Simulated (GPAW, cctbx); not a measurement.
# Convergence of structure factors with the k-point mesh: HfN

HfN (space group Fm3̄m, No. 225), with a = 4.549 Å. Three structure factors of the conventional cell, by PBE in GPAW, with meshes from 3 × 3 × 3 to 7 × 7 × 7 at a cutoff of 550 eV. The cell and the atoms were relaxed with PBE first.

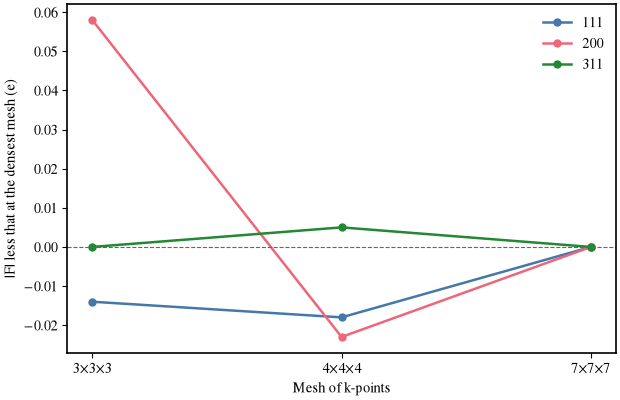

At 3 × 3 × 3 the worst of the three is off by 0.058 e from the last run. From 4 × 4 × 4 on, all three stay within 0.05 e of it. Bonding changes these structure factors by 1.38, 0.82 and 0.28 e.

Unless a measurement is named, the values are calculated.

Run times and hardware (HfN), on shared hosts:

| program | run | level | atoms | k-mesh | cutoff | hardware | runs | wall time |
| --- | --- | --- | --- | --- | --- | --- | --- | --- |
| GPAW | SCF and density | PBE | 2 | 7×7×7 | 550 eV | 4 MPI ranks of Arm Neoverse V2 | 1 | 4.4 s |
| cctbx | structure factors | – | – | – | – | 1 thread of Arm Neoverse V2 | 3 | 0.17 to 0.18 s each |
| GPAW | SCF and density | PBE | 2 | 4×4×4 | 550 eV | 4 MPI ranks of Arm Neoverse V2 | 1 | 3.9 s |
| GPAW | SCF and density | PBE | 2 | 3×3×3 | 550 eV | 4 MPI ranks of Arm Neoverse V2 | 1 | 3.7 s |

Each time is that of one step. Some steps read the files of earlier runs, which need not all be listed here.
